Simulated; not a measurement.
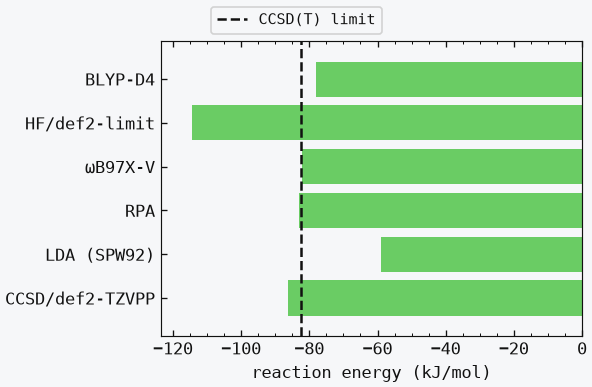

Electronic reaction energy of CH₇AlOSSi (C[O][AlH][SiH2]S) + BH₃O (BO) → BSiH₅SO (BO[SiH2]S) + CH₅AlO (C[O][AlH2]) (SMILES in brackets) at several levels (functionals in def2-TZVPP unless a basis is named), isolated molecules at PBE0-D4 triple-zeta geometries, minima by their frequencies, no zero-point or thermal terms. The line is frozen-core CCSD(T) at the basis limit (MP2 extrapolated from triple and quadruple zeta, plus CCSD(T) less MP2 in a smaller set). RPA holds a correlation term that converges slowly with the basis, so part of the distance to the limit is basis error. The distance of CCSD/def2-TZVPP to the limit includes basis error.

Question: What range do the values span, the line included?

Answer: From −114.4 kJ/mol (HF/def2-limit) to −59.0 kJ/mol (LDA (SPW92)).

Question: Give the values.

Answer:
```csv
level,kJ/mol,less CCSD(T) limit
BLYP-D4,−77.9,4.5
HF/def2-limit,−114.4,−32.0
ωB97X-V,−82.2,0.2
RPA,−83.1,−0.7
LDA (SPW92),−59.0,23.4
CCSD/def2-TZVPP,−86.4,−4.0
CCSD(T) limit,−82.4,0.0
```

Caveats: one conformer of each flexible molecule.
